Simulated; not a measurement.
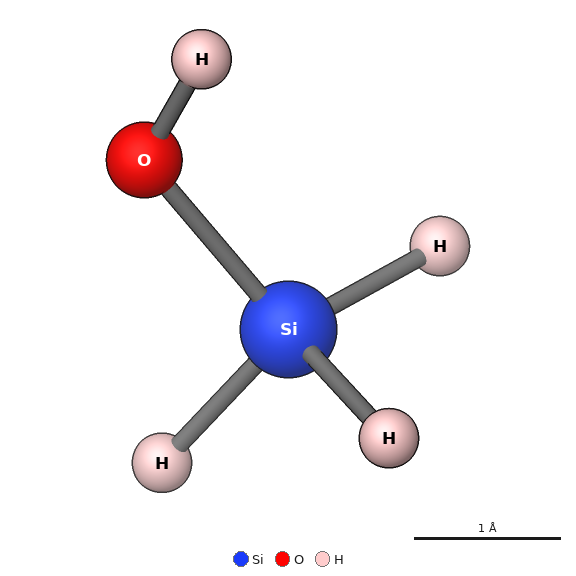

The picture comes from a calculation with the program.

Rendered structure (ball-and-stick style). Every bond is drawn as one stick, whatever its order.

What does the picture show?

It has 6 atoms: 4 hydrogen, 1 oxygen and 1 silicon (H4OSi). The point group is Cs. Coordination: 1 Si tetrahedral; 1 O bent.

Time and hardware: the PBE0-D4/def2-TZVP relaxation behind this (6 atoms in its input) took 2.9 s of wall time on 4 threads of Arm Neoverse V2. The host was shared with other jobs. The program was a development build.
